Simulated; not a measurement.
# Te2Mo monolayer (1T) under biaxial strain in the plane of the sheet, part 2 of 2

Aim: how do the optical modes of Te2Mo monolayer (1T) shift and split under this strain?

DFT PBEsol, scalar-relativistic, plane waves, PAW; PAW set soft_1.

So far. Step 4 (Tight relaxation): The largest force component left is 0.050 meV/Å, within the tolerances set.

## Step 5: Zone-centre response at rest

Phonons follow from the second derivative of the energy, found here by linear response.

The modes at rest are the reference of the series.

Contents of input.yaml:

```yaml
crystal:
  lattice:
    - [3.4296028271, 0.0, 0.0]
    - [-1.7148014135, 2.9701231731, 0.0]
    - [0.0, 0.0, 30.424]
  atoms:
    - { symbol: Mo, position: [0.0, 0.0, 0.328687878] }
    - { symbol: Te, position: [0.3333333333, 0.6666666667, 0.3899785126] }
    - { symbol: Te, position: [0.6666666667, 0.3333333333, 0.2673972434] }
  periodic: [true, true, false]
kpoints:
  mp_grid: { grid: [15, 15, 1] }
hamiltonian:
  xc: pbesol
  pseudopotentials: { kind: paw, paw: { folder: soft_1 }, xc_functional: pbe }
scf:
  occupations: { method: methfessel_paxton, width: 0.2 }
output:
  eigenvalues: true
phonons:
  method: dfpt
```

Run with:

```
$ dft run input.yaml --threads 4 --pin off --max-ram 16384MiB --backend cpu --events-out ev --progress --plain --runs-dir out
```

Numbers of over 12 decimals in the logs are rounded to 6 here.

The program printed:

```text
Warning: crystal.symmetry: narrowed to the stabiliser of the run's FFT grids — unitary ops 12 → 6. A phonons.method: dfpt run fills in the rows of the dynamical matrix that it does not solve by its symmetry operations, which is exact only for operations that map its FFT grids onto themselves: filled in by any other, the frequencies could depend on the order in which like atoms are typed, or, by more than the grids' own error, on where the crystal sits among the grids' points. Excluded: 6 operations. The run can therefore solve more perturbations, solve them on more k-points, or both, and cost more. [rest of the remark cut]
[...]
Crystal: 3 atoms, lattice volume = 309.909 Å³
Basis set: ecut = 420 eV, 6041 PW (Γ), exchange–correlation on 48×48×432 points (8 copies of the dense FFT grid, shifted against one another)
Bands: 28, of which v1, the nominal top of the filled ones, is band 23 counted from 1 (22 counted from 0)
Symmetry: 12 space group operations
k-points: 64 of 225 (irreducible under 2 space group operations, time reversal used)
[...]
SCF iter   1: F=—  HF=-18701.704690 eV  |F-HF|=—  |Δ(HF+E_count)|=         —  Δρ=2.37e-2  dr2=2.39e0  ethr=3.10e-3  ⟨swp⟩=15.9  Hψ=13888  notcnv=0
[...]
SCF iter  10: F=-18700.980546 eV  HF=-18700.980546 eV  |F-HF|=9.46e-11  |Δ(HF+E_count)|=   1.92e-9  S|Δr|=    0.00e0  Δρ=3.85e-8  dr2=6.62e-12  ethr=1.00e-12  ⟨swp⟩=15.4  Hψ=16789  notcnv=0
SCF 1 converged in 10 iterations: F = -18700.980546 eV  dr2 = 6.62e-12
[...]
DFPT response loops at Γ: preconditioner auto → none (partly filled bands, converged f_vac=0.740); β = 0.50; Broyden in place of MSR1
SCF converged after 10 iterations
[...]
Free energy (F): -18700.980546 eV
[...]
Internal energy: -18700.984876 eV  (E = F + TS)
E sigma→0 (E₀):  -18700.981629 eV
Entropy (-TS):   0.004330 eV (1.443 meV/atom)
Fermi energy:    -4.249291 eV
[...]
--- Band table (eV; the first three rows and the last of 64) ---
  k-point 0: bands = [... 19 lower, -6.6415, -5.7441, -4.9755, -4.9755, -2.5249, -2.5249, -0.6729, -0.4329, ... 1 higher]
  k-point 1: bands = [... 19 lower, -6.4993, -5.7430, -5.0904, -5.0582, -2.8521, -2.5116, -0.9075 (-0.9075°), -0.5764, ... 1 higher]
  k-point 2: bands = [... 19 lower, -6.4120, -5.8560, -5.3922, -5.2339, -3.4042, -2.5361, -1.7817, -0.7862, ... 1 higher]
  k-point 63: bands = [... 19 lower, -7.8095, -7.5481, -6.7584, -4.4950, -4.1349, -3.0642, -2.8344, -1.1277, ... 1 higher]
  ° read free of the cell's end (the report's vacuum.weakly_bound_levels)
--- Phonons (Γ-DFPT): 6 representative perturbations + reference, on 64 of 225 k-points (Σ response iterations 27) ---
  ASR residual: 4.169e-5 → 0.000e0 eV/Å²; symmetrization residual: 2.523e-5 eV/Å²
  The last average, over the group as it would stand without the narrowing to the FFT grids, took up to 6.934e-6 eV/Å² of the zone centre's force constants
  ASR residual per site (eV/Å²): 1.43e-5 2.67e-5 4.17e-5
  Γ frequencies (cm⁻¹): 0.00 0.00 0.00 112.59 112.59 162.99 180.71 180.71 249.05
  non-analytic LO–TO correction: not included (Born effective charges unavailable; polar crystals: no LO–TO splitting at Γ)
```

Run time: 2.1 min. Hardware: 4 threads of Arm Neoverse V1, shared host; peak memory 2 GiB.

In the SCF lines HF is the Harris–Foulkes energy and dr2 the Hartree energy of the density residual, in eV; the loop may stop once dr2 is under the threshold and the program's other checks hold. Hψ counts applications of the Hamiltonian.

This step gave:

```yaml
sum_rule_residual_before_enforcement: 4.17e-5 eV/Å²
point_group: -3m
highest_optical_mode_at_the_zone_centre_no_lo_to_term: 249.1 cm⁻¹
lowest_optical_zone_centre_mode: 112.6 cm⁻¹
```

Patterns of degenerate modes are one choice out of their space. The modes at Γ (shares of kinetic energy by element, %):

```tsv
mode	frequency (cm⁻¹)	symmetry	Mo %	Te %
1	0.0	acoustic	27	73
2	0.0	acoustic	27	73
3	0.0	acoustic	27	73
4	112.6	Eg	0	100
5	112.6	Eg	0	100
6	163.0	A1g	0	100
7	180.7	Eu	73	27
8	180.7	Eu	73	27
9	249.1	A2u	73	27
```

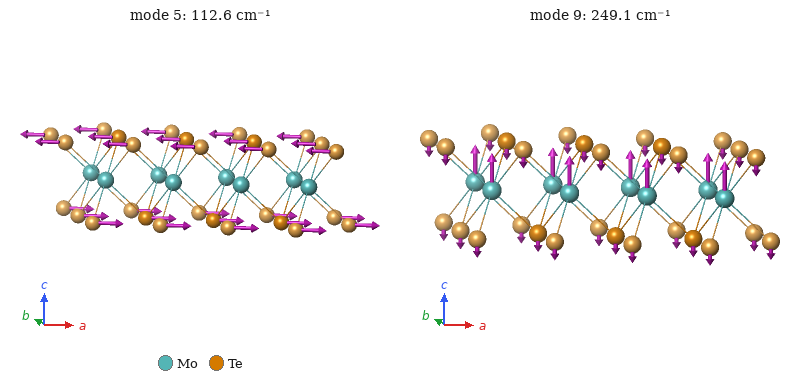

Displacement patterns of modes 5 and 9 at Γ; arrows are exaggerated. 3×1×1 cells are drawn. Some periodic images of atoms are drawn too.

Before it was imposed, the acoustic sum rule was missed by 4.2e-5 eV/Å². Small misses are needed for a sound result but don't prove that mesh and cutoff are converged. The lowest optical mode is real, 113 cm⁻¹.

## Step 6: A member of the series: biaxial strain of +5 % in the plane of the sheet

The cell takes a biaxial strain of +5 % in the plane of the sheet. The cell is held, and the atoms relax in it.

input.yaml, the sections that differ from step 5:

```yaml
crystal:
  lattice:
    - [3.6010829684, 0.0, 0.0]
    - [-1.8005414842, 3.1186293318, 0.0]
    - [0.0, 0.0, 30.424]
  atoms:
    - { symbol: Mo, position: [0.0, 0.0, 0.328687878] }
    - { symbol: Te, position: [0.3333333333, 0.6666666667, 0.3878514154] }
    - { symbol: Te, position: [0.6666666667, 0.3333333333, 0.2695243406] }
  periodic: [true, true, false]
output:
  forces: true
  stress: true
  eigenvalues: true
relax:
  adjacent_minimum: "off"
  f_tol: 0.001
  max_steps: 60
# kpoints, hamiltonian, scf: as in step 5
# phonons: removed
```

The program printed:

```text
[...]
--- Relaxed structure (5 steps of the walk, 4 accepted, 0 SCFs on fresh bases) ---
  F+E_penalty+E_count = -18700.85082174 eV   max|allowed force component| = 1.978e-4 eV/Å
  cell:  # Å, volume = 341.6750 Å³
    - [3.601083, 0.0, 0.0]
    - [-1.800541, 3.118629, 0.0]
    - [0.0, 0.0, 30.424]
  atoms:
    - { symbol: Mo, position: [0, 0, 0.328687878] }
    - { symbol: Te, position: [0.333333, 0.666667, 0.387300] }
    - { symbol: Te, position: [0.666667, 0.333333, 0.270075] }
[key lines of the parts left out:]
SCF converged after 2 iterations
Free energy (F): -18700.850822 eV
Fermi energy:    -4.258145 eV
P = ½ c Tr σ = -3.5644 N/m
```

Run time: 21 s. Hardware: 4 threads; peak memory 0.81 GiB.

The steps of the relaxation:

```tsv
step	energy less that of the first step (eV)	largest force component (eV/Å)
1	0.0000	0.1866
2	0.0107	0.4000
3	-0.0031	0.0065
4	-0.0031	0.0002
5	-0.0031	0.0002
```

Relaxation step 2 was tried and not accepted.

Forces are held to the 12 operations that the run works with; a distortion that breaks them can't arise in this run.

The atoms that moved most (Å):

```tsv
atom	dx	dy	dz	length
Te3	0.000	0.000	0.017	0.017
Te2	0.000	0.000	-0.017	0.017
```

Final coordinates:

```xyz
3
Lattice="3.6011 0.0000 0.0000 -1.8005 3.1186 0.0000 0.0000 0.0000 30.4240" Properties=species:S:1:pos:R:3
Mo    0.0000    0.0000   10.0000
Te    0.0000    2.0791   11.7832
Te    1.8005    1.0395    8.2168
```

Numbers from this step:

```yaml
area_per_atom: 3.743 Å²
```

The largest force component left is 0.20 meV/Å.

## Step 7: Zone-centre modes of the member: biaxial strain of +5 % in the plane of the sheet

The zone-centre modes follow for biaxial strain of +5 % in the plane of the sheet.

input.yaml, the sections that differ from step 6:

```yaml
crystal:
  lattice:
    - [3.6010829684, 0.0, 0.0]
    - [-1.8005414842, 3.1186293318, 0.0]
    - [0.0, 0.0, 30.424]
  atoms:
    - { symbol: Mo, position: [0.0, 0.0, 0.328687878] }
    - { symbol: Te, position: [0.3333333333, 0.6666666667, 0.3873003827] }
    - { symbol: Te, position: [0.6666666667, 0.3333333333, 0.2700753733] }
  periodic: [true, true, false]
output:
  eigenvalues: true
phonons:
  method: dfpt
# kpoints, hamiltonian, scf: as in step 6
# relax: removed
```

The program printed:

```text
[...]
Crystal: 3 atoms, lattice volume = 341.675 Å³
Basis set: ecut = 420 eV, 6545 PW (Γ), exchange–correlation on 50×50×432 points (8 copies of the dense FFT grid, shifted against one another)
Bands: 28, of which v1, the nominal top of the filled ones, is band 23 counted from 1 (22 counted from 0)
Symmetry: 12 space group operations
k-points: 64 of 225 (irreducible under 2 space group operations, time reversal used)
[...]
SCF iter   1: F=—  HF=-18701.613800 eV  |F-HF|=—  |Δ(HF+E_count)|=         —  Δρ=2.46e-2  dr2=2.92e0  ethr=3.10e-3  ⟨swp⟩=14.6  Hψ=13369  notcnv=0
[...]
SCF iter  11: F=-18700.850822 eV  HF=-18700.850822 eV  |F-HF|=1.24e-10  |Δ(HF+E_count)|=  7.75e-10  S|Δr|=    0.00e0  Δρ=3.42e-8  dr2=3.42e-12  ethr=1.00e-12  ⟨swp⟩=16.2  Hψ=14288  notcnv=0
SCF 1 converged in 11 iterations: F = -18700.850822 eV  dr2 = 3.42e-12
[...]
SCF converged after 11 iterations
[...]
Free energy (F): -18700.850822 eV
[...]
Internal energy: -18700.859416 eV  (E = F + TS)
E sigma→0 (E₀):  -18700.852970 eV
Entropy (-TS):   0.008594 eV (2.865 meV/atom)
Fermi energy:    -4.258145 eV
Step filling:    the computed levels leave a gap of 0.0000 eV = 0.0 smearing widths at the electron count; against every level under it full and every level over it empty, smearing changes F+E_penalty+E_count by +2.923 meV and its σ→0 estimate by +0.775 meV
[...]
--- Band table (eV; the first three rows and the last of 64) ---
  k-point 0: bands = [... 19 lower, -6.7252, -5.3170, -5.2370, -5.2370, -3.3627, -3.3627, -0.9288, -0.9288, ... 1 higher]
  k-point 1: bands = [... 19 lower, -6.4712, -5.4279, -5.3308, -5.2959, -3.5537, -3.3120, -1.3570 (-1.3569°), -1.0288, ... 1 higher]
  k-point 2: bands = [... 19 lower, -6.3247, -5.8862, -5.5325, -5.3245, -3.8139, -3.2430, -2.0918, -1.2337, ... 1 higher]
  k-point 63: bands = [... 19 lower, -7.7739, -7.5418, -6.7014, -4.6131, -4.1860, -3.5370, -2.9389, -1.3108, ... 1 higher]
  ° read free of the cell's end (the report's vacuum.weakly_bound_levels)
[...]
ASR residual: 8.032e-5 → 0.000e0 eV/Å²; symmetrization residual: 4.713e-5 eV/Å²
[...]
ASR residual per site (eV/Å²): 4.14e-5 8.03e-5 4.99e-5
  Γ frequencies (cm⁻¹): 0.00 0.00 0.00 112.24 112.24 155.08 160.75 160.75 252.23
[...]
```

Run time: 2.7 min. Hardware: 4 threads; peak memory 2.2 GiB; 11 min of CPU time.

Numbers from this step:

| Property | Result |
| --- | --- |
| sum-rule residual before enforcement | 8.03e-5 eV/Å² |
| highest optical mode at the zone centre (no LO-TO term) | 252.2 cm⁻¹ |
| lowest optical zone-centre mode | 112.2 cm⁻¹ |

Patterns of degenerate modes are one choice out of their space. Modes at Γ, with each element's share of the kinetic energy:

```tsv
mode	frequency (cm⁻¹)	symmetry	Mo %	Te %
1	0.0	acoustic	27	73
2	0.0	acoustic	27	73
3	0.0	acoustic	27	73
4	112.2	Eg	0	100
5	112.2	Eg	0	100
6	155.1	A1g	0	100
7	160.8	Eu	73	27
8	160.8	Eu	73	27
9	252.2	A2u	73	27
```

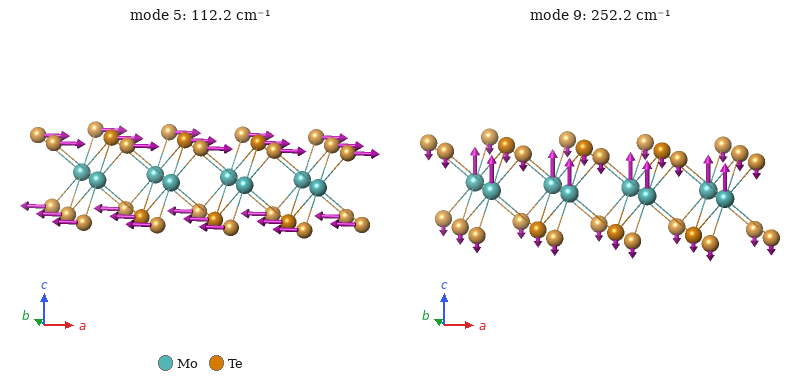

Displacement patterns of modes 5 and 9 at Γ; arrows are exaggerated. 3×1×1 cells are drawn. Some periodic images of atoms are drawn too.

The lowest optical mode is real, 112 cm⁻¹, and the highest lies at 252.2 cm⁻¹.

## Step 8: A member of the series: biaxial strain of -3 % in the plane of the sheet

The cell takes a biaxial strain of -3 % in the plane of the sheet. The cell is held, and the atoms relax in it.

input.yaml, the sections that differ from step 7:

```yaml
crystal:
  lattice:
    - [3.3267147423, 0.0, 0.0]
    - [-1.6633573712, 2.8810194779, 0.0]
    - [0.0, 0.0, 30.424]
  atoms:
    - { symbol: Mo, position: [0.0, 0.0, 0.328687878] }
    - { symbol: Te, position: [0.3333333333, 0.6666666667, 0.3909668739] }
    - { symbol: Te, position: [0.6666666667, 0.3333333333, 0.2664088821] }
  periodic: [true, true, false]
output:
  forces: true
  stress: true
  eigenvalues: true
relax:
  adjacent_minimum: "off"
  f_tol: 0.001
  max_steps: 60
# kpoints, hamiltonian, scf: as in step 7
# phonons: removed
```

The program printed:

```text
[...]
Crystal: 3 atoms, lattice volume = 291.594 Å³
Basis set: ecut = 420 eV, 5777 PW (Γ), exchange–correlation on 48×48×432 points (8 copies of the dense FFT grid, shifted against one another)
Bands: 28, of which v1, the nominal top of the filled ones, is band 23 counted from 1 (22 counted from 0)
Symmetry: 12 space group operations
[...]
--- Relaxed structure (5 steps of the walk, 4 accepted, 0 SCFs on fresh bases) ---
  F+E_penalty+E_count = -18700.91529327 eV   max|allowed force component| = 1.982e-4 eV/Å
  cell:  # Å, volume = 291.5937 Å³
    - [3.326715, 2.8867453201502757e-11, 0.0]
    - [-1.663357, 2.881019, 0.0]
    - [0.0, 0.0, 30.424]
  atoms:
    - { symbol: Mo, position: [0, 0, 0.328688] }
    - { symbol: Te, position: [0.333333, 0.666667, 0.391443] }
    - { symbol: Te, position: [0.666667, 0.333333, 0.265933] }
[key lines of the parts left out:]
SCF converged after 3 iterations
Free energy (F): -18700.915293 eV
Fermi energy:    -4.274741 eV
P = ½ c Tr σ = 3.7627 N/m
```

Elapsed: 20 s, on 4 threads; peak memory 0.76 GiB; 78 s of CPU time.

The steps of the relaxation:

```tsv
step	energy less that of the first step (eV)	largest force component (eV/Å)
1	0.0000	0.1919
2	0.0124	0.4235
3	-0.0027	0.0087
4	-0.0027	0.0002
5	-0.0027	0.0002
```

Relaxation step 2 was tried and not accepted.

Forces are held to the 12 operations that the run works with; a distortion that breaks them can't arise in this run.

The atoms that moved most (Å):

```tsv
atom	dx	dy	dz	length
Te3	0.000	0.000	-0.014	0.014
Te2	0.000	0.000	0.014	0.014
```

The relaxed structure:

```xyz
3
Lattice="3.3267 0.0000 0.0000 -1.6634 2.8810 0.0000 0.0000 0.0000 30.4240" Properties=species:S:1:pos:R:3
Mo    0.0000    0.0000   10.0000
Te    0.0000    1.9207   11.9093
Te    1.6634    0.9603    8.0907
```

This step gave:

```yaml
area_per_atom: 3.195 Å²
```

The largest force component left is 0.20 meV/Å.

## Step 9: Modes of this member: biaxial strain of -3 % in the plane of the sheet

The zone-centre modes follow for biaxial strain of -3 % in the plane of the sheet.

input.yaml, the sections that differ from step 8:

```yaml
crystal:
  lattice:
    - [3.3267147423, 0.0, 0.0]
    - [-1.6633573712, 2.8810194779, 0.0]
    - [0.0, 0.0, 30.424]
  atoms:
    - { symbol: Mo, position: [0.0, 0.0, 0.328687878] }
    - { symbol: Te, position: [0.3333333333, 0.6666666667, 0.3914426242] }
    - { symbol: Te, position: [0.6666666667, 0.3333333333, 0.2659331318] }
  periodic: [true, true, false]
output:
  eigenvalues: true
phonons:
  method: dfpt
# kpoints, hamiltonian, scf: as in step 8
# relax: removed
```

The program printed:

```text
[...]
Crystal: 3 atoms, lattice volume = 301.303 Å³
Basis set: ecut = 420 eV, 5985 PW (Γ), exchange–correlation on 48×48×432 points (8 copies of the dense FFT grid, shifted against one another)
Bands: 28, of which v1, the nominal top of the filled ones, is band 23 counted from 1 (22 counted from 0)
Symmetry: 12 space group operations
[...]
k-point 63: bands = [... 19 lower, -7.7730, -7.5299, -6.7507, -4.4786, -4.0488, -3.0140, -2.4565, -1.0213, ... 1 higher]
  ° read free of the cell's end (the report's vacuum.weakly_bound_levels)
[...]
ASR residual: 9.668e-5 → 0.000e0 eV/Å²; symmetrization residual: 2.976e-5 eV/Å²
[...]
ASR residual per site (eV/Å²): 9.67e-5 3.26e-5 3.11e-5
  Γ frequencies (cm⁻¹): 0.00 0.00 0.00 112.89 112.89 165.90 187.40 187.40 246.50
[...]
[key lines of the parts left out:]
SCF converged after 12 iterations
Free energy (F): -18700.915296 eV
Fermi energy:    -4.274739 eV
```

Wall time 1.9 min (4 threads); peak memory 2 GiB.

Numbers from this step:

| Quantity | Value |
| --- | --- |
| sum-rule residual before enforcement | 9.67e-5 eV/Å² |
| highest optical mode at the zone centre (no LO-TO term) | 246.5 cm⁻¹ |
| lowest optical zone-centre mode | 112.9 cm⁻¹ |

Patterns of degenerate modes are one choice out of their space. The modes at Γ (shares of kinetic energy by element, %):

```tsv
mode	frequency (cm⁻¹)	symmetry	Mo %	Te %
1	0.0	acoustic	27	73
2	0.0	acoustic	27	73
3	0.0	acoustic	27	73
4	112.9	Eg	0	100
5	112.9	Eg	0	100
6	165.9	A1g	0	100
7	187.4	Eu	73	27
8	187.4	Eu	73	27
9	246.5	A2u	73	27
```

The lowest optical mode is real, 113 cm⁻¹, and the highest lies at 246.5 cm⁻¹.

## Step 10: All members side by side

The members are set side by side, also those not shown above.

Energies are extrapolated to zero smearing, and E0 is that at rest; the cell is clamped and the atoms are relaxed; all runs use 15×15×1 k points and Methfessel-Paxton smearing of 0.2 eV. State of the crystal along the series:

```tsv
strain (%)	E - E0 (meV/atom)
-3	21.21
-2	8.855
-1	2.06
0	0
1	2.095
2	7.845
3	16.8
4	28.57
5	42.89
```

Optical modes are counted from below at rest and tracked from member to member by their patterns, and modes that stay within 0.3 cm⁻¹ of each other stand once; labels, where given, are those at rest; the cell is clamped and the atoms are relaxed; all runs use 15×15×1 k points and Methfessel-Paxton smearing of 0.2 eV. Optical modes along the series:

```tsv
strain (%)	optical mode 1 Eg (cm⁻¹)	optical mode 2 A1g (cm⁻¹)	optical mode 3 Eu (cm⁻¹)	optical mode 4 A2u (cm⁻¹)
-3	112.9	165.9	187.4	246.5
-2	112.8	166.9	185.7	247.2
-1	112.7	164.6	183.3	247.9
0	112.6	163	180.7	249.1
1	112.5	161.5	177.7	250.3
2	112.5	160	174.2	251.5
3	112.4	158.5	170.3	252.3
4	112.3	157.1	165.8	252.7
5	112.2	155.1	160.8	252.2
```

Value and slope at zero strain of a cubic (a lower polynomial where under five rows exist) through the rows within 2 % of rest. Slopes at rest:

```tsv
mode	frequency (cm⁻¹)	shift per percent of strain (cm⁻¹)
optical mode 1 Eg	112.6	-0.07
optical mode 2 A1g	163	-1.48
optical mode 3 Eu	180.7	-2.8
optical mode 4 A2u	249	1.26
```

## Step 11: Results

```json
{"members": "9", "highest optical mode at the zone centre (no LO-TO term), at rest": "249.1 cm⁻¹", "optical mode 1 Eg, shift per percent": "-0.07 cm⁻¹", "optical mode 2 A1g, shift per percent": "-1.48 cm⁻¹", "optical mode 3 Eu, shift per percent": "-2.80 cm⁻¹", "optical mode 4 A2u, shift per percent": "1.26 cm⁻¹"}
```

What this shows: Within 2 % of rest optical mode 2 A1g and optical mode 4 A2u bend away from a straight line, so a single slope holds only near rest. The fastest shift in the table of slopes is -2.8 cm⁻¹ for each percent (optical mode 3 Eu). These are harmonic frequencies at zero temperature: anharmonic shifts, linewidths and thermal expansion are left out. Spin-orbit coupling is left out, which can matter for the heavy elements here. With no gap, or one that is small against the smearing, the frequencies hang on the k mesh and the smearing, most of all near Kohn anomalies. A semilocal functional can close a gap that the real compound would have, so the metallic treatment may be an artefact of the level. The starting cell was built on a prototype and not taken from a measurement. The PAW files were made for PBE; the program adapts parts of them to the functional of the run, but their partial waves stay those of PBE, an approximation that was not tested in this session. Only the zone centre was solved, so an instability at another wavevector cannot show here.

[Logs are printed without paths, hosts, clocks, repeated set-up lines and the standing remarks that a program may print on its own settings, such as how far it seeks lower states.]

[Hosts, paths, dates, database ids (printed as entryN), source tags and the programs' standing remarks are cut or masked in the printed files.]
